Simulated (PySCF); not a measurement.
C5H12O2SSi

| atom | x (Å) | y (Å) | z (Å) |
| --- | --- | --- | --- |
| C | -2.7498 | 1.8385 | -0.0651 |
| O | -2.2155 | 0.7356 | 0.6190 |
| C | -1.1502 | 0.1422 | -0.0564 |
| C | -0.2463 | -0.7163 | 0.8342 |
| C | 0.0828 | -2.0986 | 0.3125 |
| O | -1.0655 | -2.8911 | 0.1191 |
| Si | 0.5740 | 0.8705 | 0.2048 |
| S | 2.0135 | 0.7344 | -1.3584 |
| C | 3.5199 | 0.4278 | -0.3780 |
| H | -3.1652 | 1.5427 | -1.0354 |
| H | -3.5400 | 2.2455 | 0.5621 |
| H | -1.9755 | 2.5994 | -0.2323 |
| H | -1.4368 | -0.2972 | -1.0117 |
| H | -0.5891 | -0.7253 | 1.8646 |
| H | 0.5591 | -2.0373 | -0.6699 |
| H | 0.7779 | -2.5992 | 1.0054 |
| H | -1.6284 | -2.8104 | 0.8976 |
| H | 0.7825 | 1.9433 | 1.1567 |
| H | 3.6855 | 1.2569 | 0.3020 |
| H | 4.3401 | 0.3596 | -1.0847 |
| H | 3.4180 | -0.5040 | 0.1680 |

Geometry: GFN2-xTB.

Method: PySCF, PBE0/pcSseg-1, SCF density, gas phase, non-relativistic.

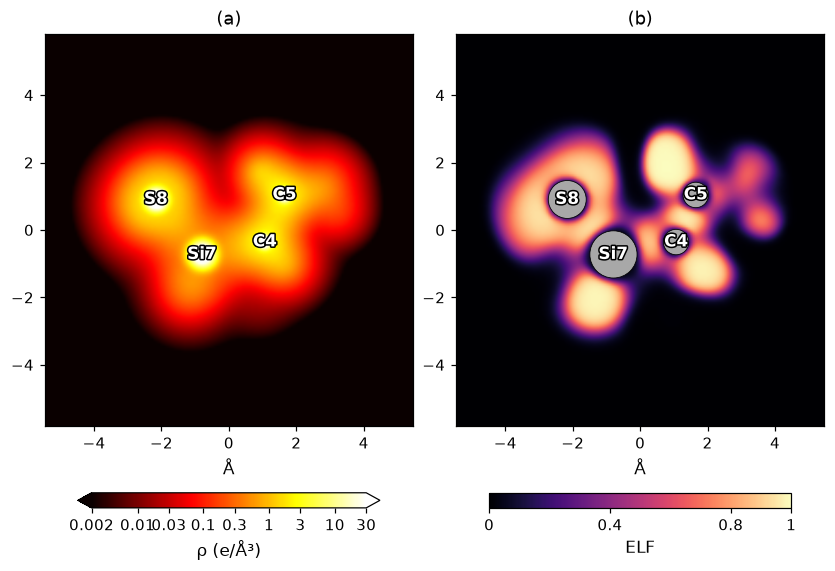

Figure 1. (a) electron density; (b) ELF on the plane of atoms C4, Si7 and S8. Grey discs cover the atomic cores in the ELF map.

Q: Read the bonding off the picture.

A: Atoms in the plane: C, Si and S. C–C (1.51 Å): ρ is about 1.7 e/Å³ halfway; the ELF peaks at about 0.95 between the atoms, as expected for a covalent bond. C–Si (1.89 Å): ρ is about 0.83 e/Å³ halfway; the ELF peaks at about 0.85 between the atoms (localised, covalent bonding). Si–S (2.13 Å): the density is about 0.86 e/Å³ at the midpoint; the ELF peaks at about 0.90 between the atoms: a shared electron pair. The ELF also peaks beside S8, away from the bonds: lone-pair regions.

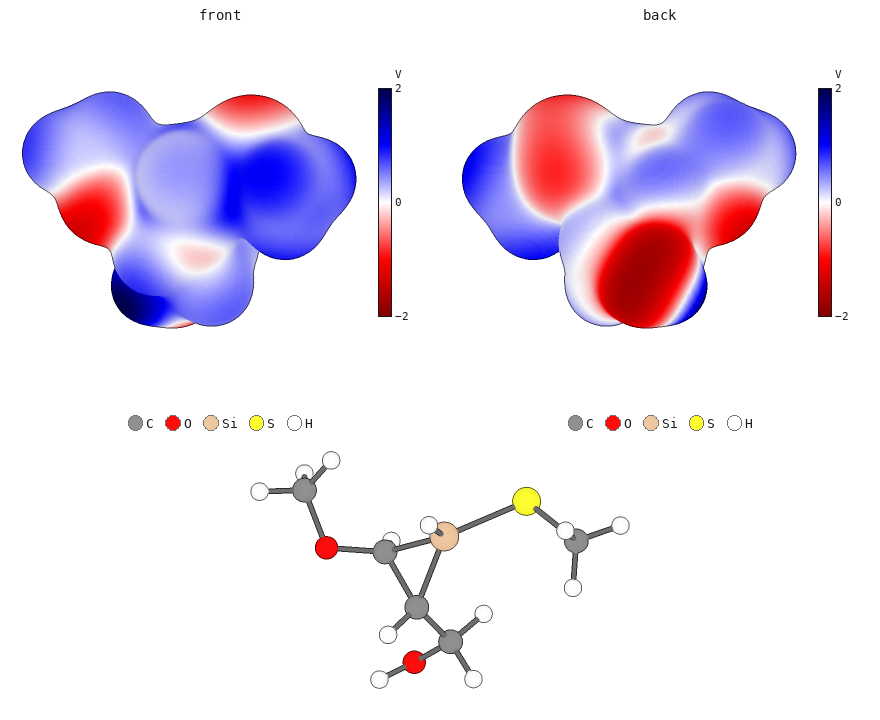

Figure 2. The molecular electrostatic potential painted on the density surface at 0.002 e/bohr³, seen from the front and from behind; the colour scale runs from red (negative) to blue (positive). The bare structure is drawn below in the same view.

Q: Which sites attract a positive test charge, and which a negative one?

A: A positive charge is drawn to the negative regions and a negative charge to the positive ones. The most negative region (about −1.8 V) lies over O6, the most positive (about +1.9 V) over H17. O6 is a likely acceptor of a hydrogen bond.

Cost: the PBE0/pcSseg-1 NMR shielding run behind this (21 atoms in its input) took 2.8 min (wall time) on one thread of Intel Xeon at 2.5 GHz, with a peak memory of 1.1 GiB. The host was shared with other jobs.
